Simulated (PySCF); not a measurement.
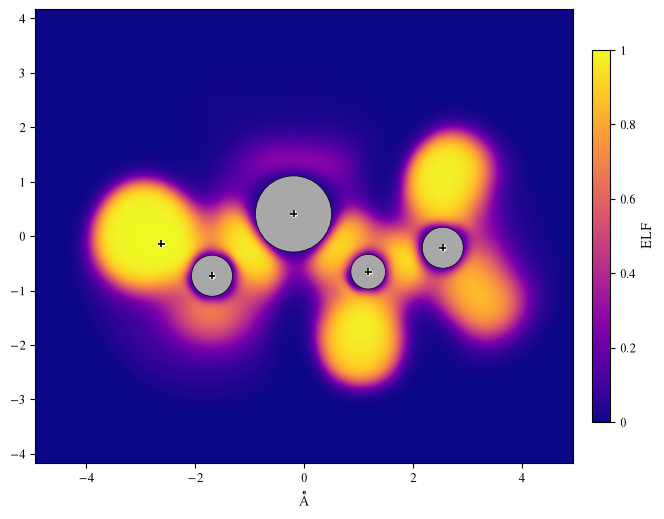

The ELF on a plane through atoms (crosses mark nuclei in the plane; grey discs cover the cores).

All numbers below come from PBE0/pcSseg-1, SCF density, gas phase, non-relativistic in PySCF.

Candidates:
A. C4H14N2Si (SMILES CN[Si](C)(C)NC)
B. C5H9FN3 (SMILES Cc1c(F)n(C)n[n+]1C) (charge +1)

Which system is this?

Candidate A: C4H14N2Si on the plane of atoms C2, Si1 and N16, which holds Si, C, H and N. C–N (1.44 Å): the ELF peaks at about 0.95 between the atoms, as expected for a covalent bond. Si–N (1.73 Å): the ELF peaks at about 0.90 between the atoms: a shared but strongly polarised pair.

Of two timed runs behind this (PBE0/pcSseg-1 NMR shielding), the shorter took 14 s of wall time and the longer 30 s, on 1 to 2 threads of AMD EPYC 9R45 or Intel Xeon 6975P-C. Shared hosts.
